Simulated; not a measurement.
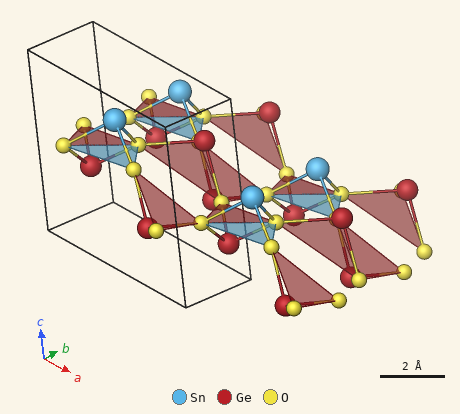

This is the input geometry for a relaxation of a crystal of SnGe$_{3}$O$_{4}$ (a generated structure, set up in P1) (coarse preliminary run). A polyhedral model of the cell of the calculation, repeated 2 × 2 × 1 with one cell outlined, seen slightly off an axis.

Computed with DFT PBE, scalar-relativistic, plane waves, PAW.

Input file:
```yaml
crystal:
  lattice:
    - [5.185042712, -0.053434789, 0.0224324865]
    - [-0.1817460748, 5.7423326599, 0.033806107]
    - [-2.4713712981, -1.917489375, 5.469102824]
  atoms:
    - { symbol: Sn, position: [0.3936723077, 0.4141709241, 0.7157365687] }
    - { symbol: Ge, position: [0.7281635281, 0.0901615777, 0.3107992017] }
    - { symbol: Ge, position: [0.0694557077, 0.6007657997, 0.2915321836] }
    - { symbol: Ge, position: [0.8147779615, 0.8970497493, 0.7054124345] }
    - { symbol: O, position: [0.9238189303, 0.8378878819, 0.4192571961] }
    - { symbol: O, position: [0.4260881185, 0.6567526389, 0.5532461874] }
    - { symbol: O, position: [0.0092397564, 0.3478986839, 0.4197400638] }
    - { symbol: O, position: [0.6347826899, 0.1553127446, 0.5842761642] }
basis:
  ecutwfc: 420
kpoints:
  mp_grid: { grid: [4, 4, 4] }
hamiltonian:
  xc: pbe
scf:
  occupations: { method: gaussian, width: 0.1 }
  lower_state_search: "off"
output:
  forces: true
  stress: true
  eigenvalues: true
relax:
  adjacent_minimum: "off"
  f_tol: 0.025
  max_steps: 60
  cell: { stress_tol: 0.25 }
```

Run as
```bash
dft run input.yaml --threads 4 --pin off --max-ram 8192MiB --backend cpu --events-out ev --progress --plain --runs-dir out
```

### What does the optimiser find from here?

After 7 accepted moves (8 points after the start) the energy has fallen by 144 meV per atom. The largest force component goes from 3.4 to 0.014 eV/Å. Pressure: 7.17 GPa at the start and −0.10 GPa at the end. The SCF was repeated once at an unchanged geometry on a basis and grid sized afresh for the cell, which shifted the energy by 0.7 meV per atom at most. The largest move relative to the cell is that of Ge2, 0.20 Å roughly along [−3 0 −2]. Largest moves by element: Ge 0.20 Å, O 0.18 Å, Sn 0.17 Å. The volume changes by −2.1 %, with a 5.185 → 5.082 Å (−2.0 %), b 5.745 → 5.680 Å (−1.1 %), c 6.300 → 6.353 Å (+0.8 %), α 106.7° → 107.0°, γ 92.4° → 91.2°. Near-neighbour distances that change, for instance: Ge3–O5 1.732 → 1.938 Å, Ge4–O6 2.099 → 1.919 Å, Sn1–O6 1.987 → 2.160 Å, Ge2–O7 1.804 → 1.914 Å. Among the angles between lasting bonds that change: O7–Sn1–O8 104.3° → 95.0°, O6–Sn1–O8 98.5° → 90.1°, Sn1–O8–Ge4 130.6° → 122.4°. The space group stays P1 (No. 1).

Final geometry:

```xyz
8
Lattice="5.0823 0.0005 0.0091 -0.1191 5.6787 0.0238 -2.4568 -1.9326 5.5312" Properties=species:S:1:pos:R:3 pbc="T T T"
Sn    0.1935    0.9017    4.1321
Ge    2.8148   -0.0585    1.5676
Ge   -0.3022    2.8079    1.5776
Ge    2.2527    3.7636    3.9394
O     3.4758    3.9878    2.4010
O     0.8979    2.6772    3.1231
O    -1.0134    1.1559    2.3424
O     1.7064   -0.2493    3.1733
```

After the run, drawn alike:

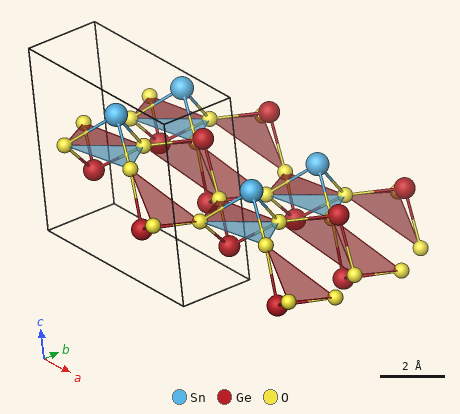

Limits of the set-up: without a dispersion correction the spacing of layers or molecules that only dispersion holds together is unreliable.

The PBE cell relaxation behind this (8 atoms in its input) needed 79 s (wall time) on 4 threads of Arm Neoverse V1, with a peak memory of 0.61 GiB. The host was shared with other jobs. The program was a development build.
